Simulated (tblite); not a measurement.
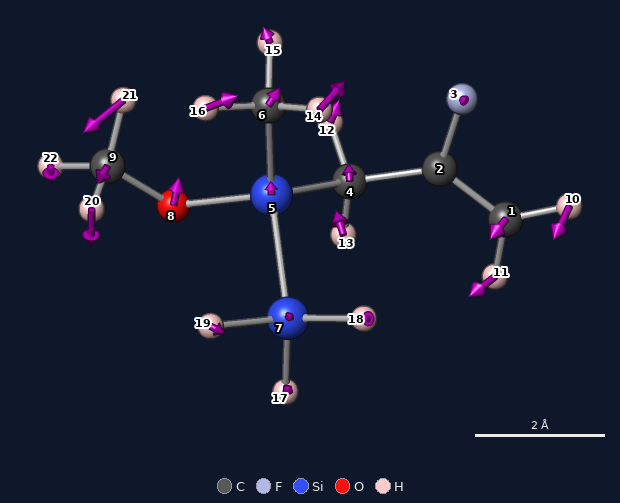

A relaxation of C₅H₁₃FOSi₂. The starting structure is drawn; purple arrows show the displacements, at their true length. The two geometries are superimposed by the best rigid fit.

The picture is a ball-and-stick view, seen at a tilt.

These are results of GFN2-xTB geometry optimisation, gas phase in tblite 0.8.0, not measurements. 

### Which element moves most?

Hydrogen: up to 0.87 Å, against 0.49 Å for carbon.

### What happened in the run?

The energy falls by 0.821 eV in 135 geometry steps. The largest move after the best rigid fit is that of H21, 0.87 Å. By element the largest moves are H 0.87 Å, C 0.49 Å, O 0.47 Å, Si 0.22 Å, F 0.15 Å. Among the contacts that change: Si5–O8 1.738 → 1.639 Å, C4–Si5 1.835 → 1.922 Å, Si5–Si7 2.239 → 2.320 Å, Si5–C6 1.854 → 1.912 Å. Among the angles between lasting bonds that change: Si5–O8–C9 111.6° → 127.1°, Si7–Si5–O8 104.9° → 112.5°, C2–C4–Si5 116.9° → 109.8°. Among other motions, groups turn about Si5–O8 by about 40°, Si5–C6 by about 25°.

Time and hardware: the GFN2-xTB geometry optimisation behind this (22 atoms in its input) took 1.4 s (wall time) on one thread of Arm Neoverse V1, with a peak memory of 0.18 GiB. The host was shared, so the time is rough.
